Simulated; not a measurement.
## CH$_{6}$ClSn: geometry relaxation

CH$_{6}$ClSn, multiplicity 2, computed with UKS r2SCAN-D4/def2-SVP.

The input holds or restrains some coordinates. It belongs to a series of runs on one base structure; here: pulled along the bonds that form and break, towards end A. Figures and captions count atoms from 1; the log counts them from 0 in places.

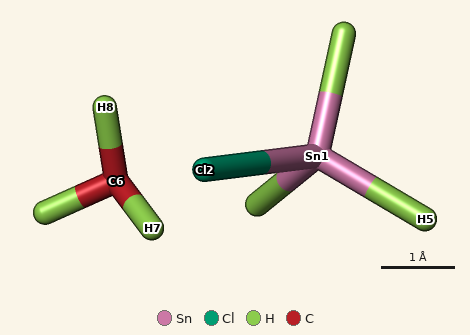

*The structure as given in the input (stick view, seen at a tilt; atoms are numbered from 1 in the order of the input). Sticks mark near contacts.*

Bond lengths as drawn: Cl–Sn 2.66 Å, C–H 1.11 Å and H–Sn 1.74 Å.

The input:
```yaml
crystal:
  periodic: [false, false, false]
  atoms:
    - { symbol: Sn, position_ang: [0.0, 0.0, 0.0] }
    - { symbol: Cl, position_ang: [0.0, 0.0, 2.66] }
    - { symbol: H, position_ang: [1.6408, 0.0, -0.5794] }
    - { symbol: H, position_ang: [-0.8195, 1.4198, -0.5794] }
    - { symbol: H, position_ang: [-0.8195, -1.4198, -0.5794] }
    - { symbol: C, position_ang: [0.0, 0.0, 4.74] }
    - { symbol: H, position_ang: [-0.5653, -0.8805, 5.1105] }
    - { symbol: H, position_ang: [1.0452, -0.0494, 5.1105] }
    - { symbol: H, position_ang: [-0.4798, 0.9298, 5.1105] }
magnetization:
  spin_polarized: true
  initial_magnetization: 1
basis:
  gaussian: { orbitals: def2-SVP }
hamiltonian:
  xc: r2scan
  dispersion: d4
relax:
  f_tol: 0.15
  max_steps: 25
  restrain:
    - { distance: [1, 5], at: 2.98, k: 30.0 }
    - { distance: [0, 1], at: 2.41, k: 30.0 }
output:
  orbitals: {}
```

Command:
```bash
dft run input.yaml --threads 4 --pin off --max-ram 5120MiB --backend cpu --events-out ev --progress --plain --runs-dir out
```

Log:
```
The last accepted step is kept in [file] (removed where the run ends without a failure and the disk answers)
Engine: dft, aarch64-unknown-linux-gnu
Functional definition: r2SCAN
  parameter k0 = 0.174
  parameter k1 = 0.065
  parameter a1 = 4.9479
  exchange = r2scan_x(k0 = k0, k1 = k1, a1 = a1)
  correlation = r2scan_c
992 factors; their error is unknown
mean field evaluation 1: about -19477.3670 eV, gradient 3.0e1 eV
mean field evaluation 2: about -19467.0264 eV, gradient 4.7e1 eV
mean field evaluation 4: about -19482.4949 eV, gradient 2.5e0 eV
mean field evaluation 8: about -19482.5428 eV, gradient 1.1e-1 eV
mean field evaluation 16: about -19482.5149 eV, gradient 1.9e-4 eV
mean field -19482.51492579 eV, -715.9692177999 hartree, gradient 4.8e-5 eV, S^2 0.763808; 0 other end points of the search recorded, 0 dependent functions left out
the calculation of the forces begins
reference -19482.51494125 eV, -715.9692183678 hartree; 26, 25 occupied and 62, 63 virtual orbitals, 992 factors
relax step   1: F+E_penalty+E_count = -19482.55009642 eV  Δ(F+E_penalty+E_count) = +0.000e0 eV  max|allowed force component| = 1.461e0 eV/Å  E_restraint = 13.08750000 eV  max|allowed force component, restraints' pulls added| = 3.417e1 eV/Å  Δτ_max = 0.0000 Å  (32 SCF iters, accepted)
  distance Cl 1 - C 5 = 2.0800 Å
  distance Sn 0 - Cl 1 = 2.6600 Å
these checks for a lower state are left out or cut short: starts, cluster_reference, orbital_swaps, neighbouring_geometries, increment
992 factors; their error is unknown
mean field -19482.85231066 eV, -715.9816164652 hartree, gradient 8.7e-6 eV, S^2 0.758655; 0 other end points of the search recorded, 0 dependent functions left out
the calculation of the forces begins
reference -19482.85232598 eV, -715.9816170281 hartree; 26, 25 occupied and 62, 63 virtual orbitals, 992 factors
relax step   2: F+E_penalty+E_count = -19482.88815388 eV  Δ(F+E_penalty+E_count) = -3.381e-1 eV  max|allowed force component| = 1.106e0 eV/Å  E_restraint = 4.64847206 eV  max|allowed force component, restraints' pulls added| = 1.920e1 eV/Å  Δτ_max = 0.1918 Å  (39 SCF iters, accepted)
  distance Cl 1 - C 5 = 2.4254 Å
  distance Sn 0 - Cl 1 = 2.4585 Å
these checks for a lower state are left out or cut short: starts, cluster_reference, orbital_swaps, neighbouring_geometries, increment
992 factors; their error is unknown
mean field evaluation 32: about -19483.1388 eV, gradient 2.2e-4 eV
mean field -19483.13884510 eV, -715.9921464117 hartree, gradient 2.5e-5 eV, S^2 0.755868; 0 other end points of the search recorded, 0 dependent functions left out
the calculation of the forces begins
reference -19483.13886051 eV, -715.9921469777 hartree; 26, 25 occupied and 62, 63 virtual orbitals, 992 factors
relax step   3: F+E_penalty+E_count = -19483.17401042 eV  Δ(F+E_penalty+E_count) = -2.859e-1 eV  max|allowed force component| = 7.826e-1 eV/Å  E_restraint = 0.60228744 eV  max|allowed force component, restraints' pulls added| = 5.946e0 eV/Å  Δτ_max = 0.1950 Å  (36 SCF iters, accepted)
  distance Cl 1 - C 5 = 2.7941 Å
  distance Sn 0 - Cl 1 = 2.3352 Å
these checks for a lower state are left out or cut short: starts, cluster_reference, orbital_swaps, neighbouring_geometries, increment
992 factors; their error is unknown
mean field -19483.19292808 eV, -715.9941339244 hartree, gradient 8.5e-6 eV, S^2 0.755859; 0 other end points of the search recorded, 0 dependent functions left out
the calculation of the forces begins
reference -19483.19294373 eV, -715.9941344996 hartree; 26, 25 occupied and 62, 63 virtual orbitals, 992 factors
relax step   4: F+E_penalty+E_count = -19483.22713993 eV  Δ(F+E_penalty+E_count) = -5.313e-2 eV  max|allowed force component| = 5.442e-1 eV/Å  E_restraint = 0.00052865 eV  max|allowed force component, restraints' pulls added| = 3.329e-1 eV/Å  Δτ_max = 0.1306 Å  (33 SCF iters, accepted)
  distance Cl 1 - C 5 = 2.9823 Å
  distance Sn 0 - Cl 1 = 2.4045 Å
these checks for a lower state are left out or cut short: starts, cluster_reference, orbital_swaps, neighbouring_geometries, increment
992 factors; their error is unknown
mean field -19483.19767396 eV, -715.9943083323 hartree, gradient 1.9e-5 eV, S^2 0.755875; 0 other end points of the search recorded, 0 dependent functions left out
the calculation of the forces begins
reference -19483.19768961 eV, -715.9943089076 hartree; 26, 25 occupied and 62, 63 virtual orbitals, 992 factors
relax step   5: F+E_penalty+E_count = -19483.23185421 eV  Δ(F+E_penalty+E_count) = -4.714e-3 eV  max|allowed force component| = 4.961e-1 eV/Å  E_restraint = 0.00236136 eV  max|allowed force component, restraints' pulls added| = 8.318e-3 eV/Å  Δτ_max = 0.0223 Å  (33 SCF iters, accepted)
  distance Cl 1 - C 5 = 2.9846 Å
  distance Sn 0 - Cl 1 = 2.3983 Å
992 factors; their error is unknown
mean field evaluation 64: about -19483.1977 eV, gradient 7.4e-4 eV
```

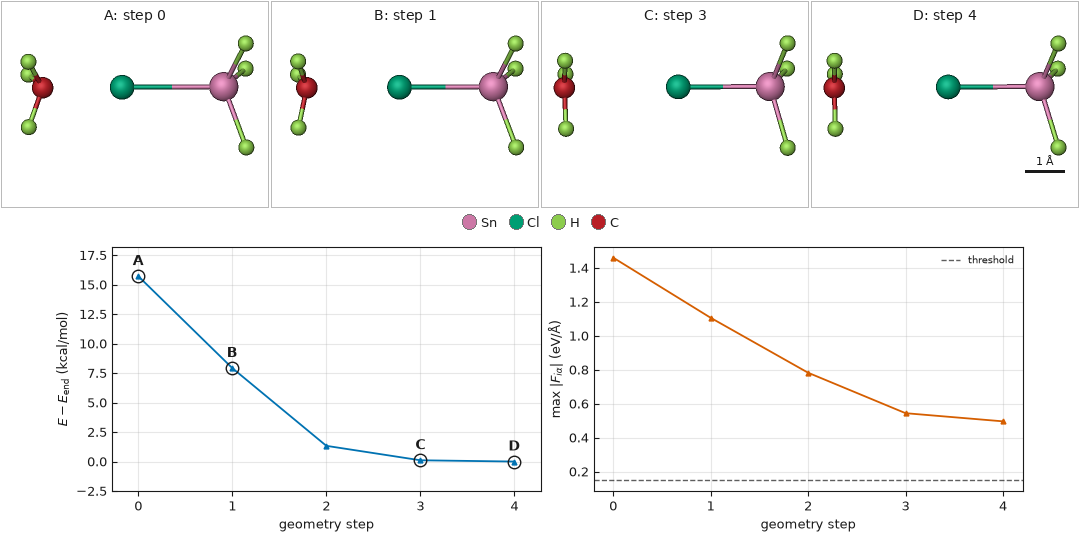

*Frames of the restrained relaxation (ball-and-stick view, seen at a tilt) above the curves, on which the letters mark them (the first geometry is step 0 here and step 1 in the log).*

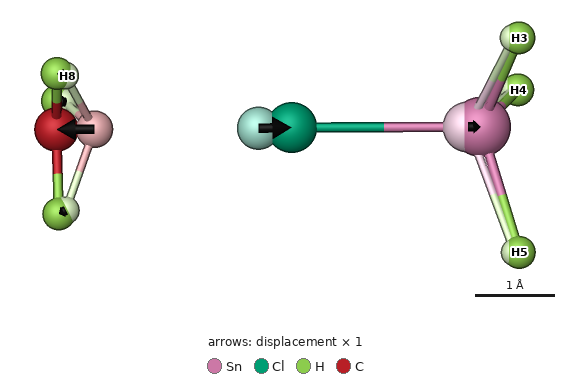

*Start (faint) and end (solid) with the displacements as black arrows, at true length (ball-and-stick view, seen at a tilt). The two geometries are laid on each other by the best rigid fit.*

C6 moves most after the best rigid fit: 0.48 Å. Largest moves by element: C 0.48 Å, Cl 0.42 Å, Sn 0.16 Å, H 0.11 Å. Among the contacts that change: Sn1–Cl2 2.660 → 2.398 Å, Sn1–H3 1.740 → 1.708 Å, C6–H7 1.110 → 1.090 Å. Among the angles that change: H7–C6–H8 109.4° → 120.0°, Cl2–Sn1–H3 109.4° → 106.3°, H3–Sn1–H4 109.5° → 112.5°. After 4 geometry steps the energy has fallen by 15.7 kcal/mol. Largest force component: 1.5 eV/Å at the start, 0.5 eV/Å at the end. (Atoms are counted from 1 in the order of the input.)

```
mean field -19483.19767396 eV, -715.9943083323 hartree, gradient 1.9e-5 eV, S^2 0.755875; 1 other end points of the search recorded, 0 dependent functions left out
the calculation of the forces begins
reference -19483.19768961 eV, -715.9943089076 hartree; 26, 25 occupied and 62, 63 virtual orbitals, 992 factors
Total energy: -19483.23186986 eV, -715.9955650087 hartree
Atom 0 at     0.000907    -0.000165    -0.160692 Å, force     0.001362    -0.000024     0.344137 eV/Å
Atom 1 at     0.010040    -0.000510     2.237609 Å, force    -0.001381     0.000148    -0.496121 eV/Å
Atom 2 at     1.638104     0.000198    -0.646457 Å, force     0.004158    -0.000047     0.003634 eV/Å
Atom 3 at    -0.820893     1.419229    -0.636451 Å, force    -0.001937     0.003760     0.003565 eV/Å
Atom 4 at    -0.820459    -1.419666    -0.636890 Å, force    -0.001885    -0.003754     0.003565 eV/Å
Atom 5 at    -0.001542     0.000190     5.222165 Å, force     0.000103    -0.000919     0.137174 eV/Å
Atom 6 at    -0.590615    -0.916675     5.199152 Å, force     0.000859     0.001446     0.001656 eV/Å
Atom 7 at     1.087230    -0.051619     5.211937 Å, force    -0.001538     0.000064     0.001090 eV/Å
Atom 8 at    -0.500872     0.968917     5.202928 Å, force     0.000260    -0.000674     0.001299 eV/Å
Dipole moment:    -0.001916     0.000108    -0.528836 e Å
```

Trajectory as extended XYZ (Å, eV, eV/Å), 5 frames, from step=1 to step=5:
```
9
Properties=species:S:1:pos:R:3:forces:R:3 step=1 energy=-19482.55010
Sn    0.0000    0.0000    0.0000    0.0161   0.0000  -0.2874
Cl    0.0000    0.0000    2.6600    0.0000   0.0000   0.3270
H     1.6408    0.0000   -0.5794   -0.2245   0.0000   0.1079
H    -0.8195    1.4198   -0.5794    0.1043  -0.1805   0.1026
H    -0.8195   -1.4198   -0.5794    0.1043   0.1806   0.1026
C     0.0000    0.0000    4.7400    0.0013  -0.0016   1.4607
H    -0.5653   -0.8805    5.1105    0.1285   0.2006  -0.6046
H     1.0452   -0.0494    5.1105   -0.2385   0.0115  -0.6048
H    -0.4798    0.9298    5.1105    0.1085  -0.2105  -0.6041
9
Properties=species:S:1:pos:R:3:forces:R:3 step=2 energy=-19482.88815
Sn    0.0002    0.0000    0.0097    0.0102   0.0000  -0.1972
Cl    0.0000    0.0000    2.4682    0.0000   0.0000  -1.1064
H     1.6374    0.0000   -0.5776   -0.2607   0.0000   0.2340
H    -0.8179    1.4170   -0.5777    0.1253  -0.2164   0.2306
H    -0.8179   -1.4170   -0.5777    0.1253   0.2165   0.2306
C     0.0000    0.0000    4.8936    0.0009  -0.0009   1.1041
H    -0.5736   -0.8934    5.1183   -0.1759  -0.2736  -0.1652
H     1.0605   -0.0501    5.1183    0.3246  -0.0152  -0.1655
H    -0.4868    0.9434    5.1183   -0.1496   0.2897  -0.1650
9
Properties=species:S:1:pos:R:3:forces:R:3 step=3 energy=-19483.17401
Sn    0.0003    0.0000   -0.0407    0.0062   0.0000  -0.7826
Cl    0.0000    0.0000    2.2945    0.0001   0.0000   0.1964
H     1.6335    0.0000   -0.5709   -0.0662   0.0000   0.0843
H    -0.8160    1.4138   -0.5711    0.0300  -0.0512   0.0822
H    -0.8160   -1.4138   -0.5711    0.0300   0.0512   0.0822
C     0.0000    0.0000    5.0886    0.0000   0.0000   0.3690
H    -0.5848   -0.9109    5.1213   -0.1373  -0.2136  -0.0105
H     1.0813   -0.0511    5.1213    0.2537  -0.0119  -0.0105
H    -0.4964    0.9619    5.1213   -0.1164   0.2255  -0.0104
9
Properties=species:S:1:pos:R:3:forces:R:3 step=4 energy=-19483.22714
Sn    0.0011   -0.0002   -0.1676    0.0037  -0.0003   0.4970
Cl    0.0116   -0.0005    2.2369   -0.0013   0.0001  -0.5442
H     1.6480    0.0001   -0.6277   -0.0497   0.0001  -0.0323
H    -0.8267    1.4267   -0.6163    0.0240  -0.0363  -0.0337
H    -0.8262   -1.4272   -0.6169    0.0239   0.0365  -0.0335
C    -0.0017    0.0007    5.2192    0.0053  -0.0665   0.1157
H    -0.5910   -0.9164    5.1809    0.0168   0.0223   0.0120
H     1.0870   -0.0512    5.1995   -0.0007  -0.0010   0.0100
H    -0.5003    0.9678    5.1854   -0.0220   0.0450   0.0090
9
Properties=species:S:1:pos:R:3:forces:R:3 step=5 energy=-19483.23185
Sn    0.0009   -0.0002   -0.1607    0.0014   0.0000   0.3441
Cl    0.0100   -0.0005    2.2376   -0.0014   0.0001  -0.4961
H     1.6381    0.0002   -0.6465    0.0042   0.0000   0.0036
H    -0.8209    1.4192   -0.6365   -0.0019   0.0038   0.0036
H    -0.8205   -1.4197   -0.6369   -0.0019  -0.0038   0.0036
C    -0.0015    0.0002    5.2222    0.0001  -0.0009   0.1372
H    -0.5906   -0.9167    5.1992    0.0009   0.0014   0.0017
H     1.0872   -0.0516    5.2119   -0.0015   0.0001   0.0011
H    -0.5009    0.9689    5.2029    0.0003  -0.0007   0.0013
```

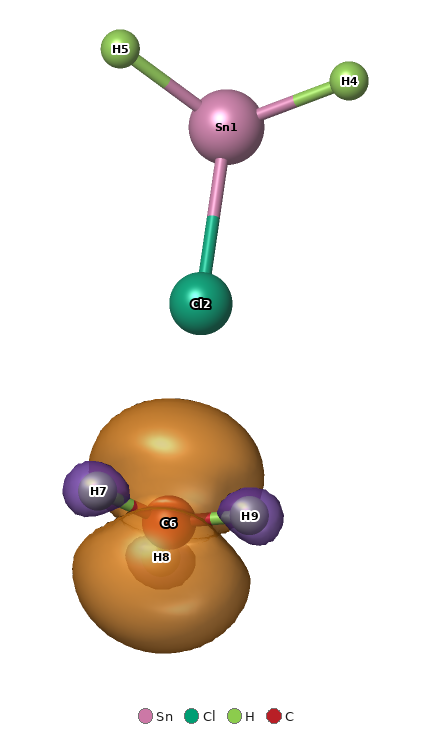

*Isosurfaces of the spin density (α minus β) at +0.02 (orange) and −0.02 e/Å³ (purple), seen at an oblique angle.*

The unpaired spin (1 electron) lies mostly on C6 (about 0.8), in electrons by Hirshfeld's partition.

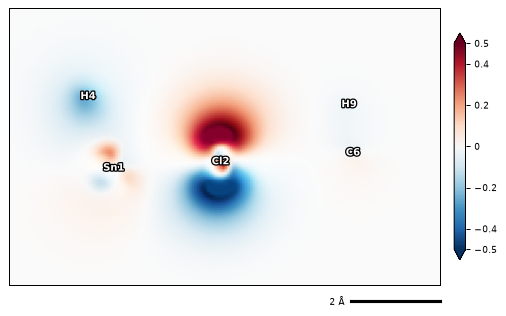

*The HOMO (β) on the plane of atoms Cl2, Sn1 and H4 (values in Å⁻³ᐟ²; the overall sign is arbitrary).*

Its energy is −7.28 eV.

Results in brief:

```csv
quantity,value
outcome,converged under the restraints of the input
total energy,−19483.2319 eV
mean-field energy,−19483.1977 eV
⟨S²⟩,0.756
"largest force (length of the vector) at the end, held atoms and coordinates included",0.496 eV/Å
hardware,"4 threads of Arm Neoverse V1, 24 GiB of memory available, shared host"
wall time,15 s (CPU time 57 s)
peak memory,0.22 GiB
```
